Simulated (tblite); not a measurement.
**Geometry relaxation of C3H6GaN**

System: C3H6GaN, SMILES [GaH2][CH]1C=NC1.
Method: GFN2-xTB, R-SCC (tblite 0.8.0).

The geometry comes from this level: GFN2-xTB.

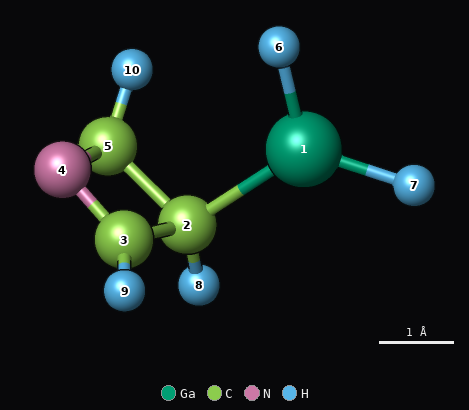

Fig. 1: The input geometry (ball-and-stick view, seen at a tilt; atoms are numbered from 1 in the order of the input). Sticks mark near contacts. Bond lengths as drawn: C–C 1.48 to 1.55 Å, C–Ga 2.04 Å, C–H 1.08 to 1.10 Å, C–N 1.29 to 1.47 Å and Ga–H 1.57 to 1.59 Å.

Summary

| quantity | value |
| --- | --- |
| outcome | converged |
| total energy | −13.500601 hartree |
| largest force | 0.013 eV/Å |
| dipole moment | 2.37 D |
| hardware | 1 thread of Intel Xeon @ 2.50GHz (Skylake/Cascade Lake), 189 GiB of memory available, shared host |
| wall time | 1.5 s |
| peak memory | 0.11 GiB |

Remarks

Settings chosen away from the usual ones: optimiser.

The input (script.py)
```python
import json
import numpy as np
from ase import Atoms
from ase.units import Bohr
from tblite.ase import TBLite
from ase.units import kJ, mol as mol_
from ase.units import Debye
from ase.optimize import BFGSLineSearch

molecule = Atoms(["Ga", "C", "C", "N", "C", "H", "H", "H", "H", "H", "H"], positions=Bohr * np.array([
    [-0.037417, 1.629927, 2.886840],
    [-1.073005, -0.928555, 0.184399],
    [-1.349699, 0.667640, -2.099769],
    [0.791039, 0.187083, -3.144126],
    [1.405805, -1.678322, -1.192323],
    [2.513922, 3.069917, 2.390768],
    [-1.587275, 2.360797, 5.347623],
    [-2.492379, -2.372249, 0.597210],
    [-2.816769, 1.909701, -2.800631],
    [3.193467, -1.255364, -0.221835],
    [1.452292, -3.590574, -1.948156],
]))
start = molecule.get_positions()

molecule.calc = TBLite(method="GFN2-xTB", charge=0, verbosity=0)
opt = BFGSLineSearch(molecule, trajectory="opt.traj", logfile="-")
done = opt.run(fmax=0.05, steps=300)
print("converged:", done, "after", opt.nsteps, "steps")
print(f"Potential energy: {molecule.get_potential_energy() / (kJ / mol_):.6f} kJ/mol")
print(f"Dipole: {np.linalg.norm(molecule.get_dipole_moment()) / Debye:.4f} D")
for a, q in zip(molecule, molecule.get_charges()):
    print(f"{a.symbol}{a.index + 1} {q:+.4f}")
print("Final positions (angstrom):")
for a in molecule:
    print(f"{a.symbol:<2} {a.x:12.6f} {a.y:12.6f} {a.z:12.6f}")
print(f"largest displacement {np.linalg.norm(molecule.positions - start, axis=1).max():.4f} angstrom")
json.dump(dict(energy=molecule.get_potential_energy(), forces=molecule.get_forces().tolist(), dipole=molecule.get_dipole_moment().tolist(), charges=molecule.get_charges().tolist(),
               symbols=molecule.get_chemical_symbols(), start=start.tolist(), final=molecule.positions.tolist(), success=bool(done)), open("results.json", "w"))
```

Command:
```bash
python script.py
```

Output
```
Step[ FC]     Time          Energy          fmax
BFGSLineSearch:    0[  0] 19:19:03     -367.370058       0.0134
converged: True after 0 steps
Potential energy: -35445.822371 kJ/mol
Dipole: 2.3732 D
Ga1 +0.1634
C2 -0.0940
C3 +0.0824
N4 -0.2392
C5 +0.0215
H6 -0.0786
H7 -0.0696
H8 +0.0568
H9 +0.0348
H10 +0.0644
H11 +0.0581
Final positions (angstrom):
Ga    -0.019800     0.862520     1.527650
C     -0.567810    -0.491370     0.097580
C     -0.714230     0.353300    -1.111150
N      0.418600     0.099000    -1.663800
C      0.743920    -0.888130    -0.630950
H      1.330310     1.624530     1.265140
H     -0.839950     1.249280     2.829840
H     -1.318910    -1.255340     0.316030
H     -1.490570     1.010570    -1.482030
H      1.689910    -0.664310    -0.117390
H      0.768520    -1.900050    -1.030920
largest displacement 0.0000 angstrom
```

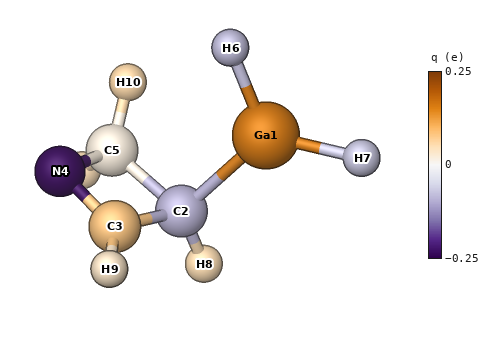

Fig. 2: Mulliken charges, as the colour of each atom (ball-and-stick view, seen at a tilt; atoms are numbered from 1 in the order of the input). By element: Ga +0.16, C −0.09 to +0.08, N −0.24 and H −0.08 to +0.06 e.
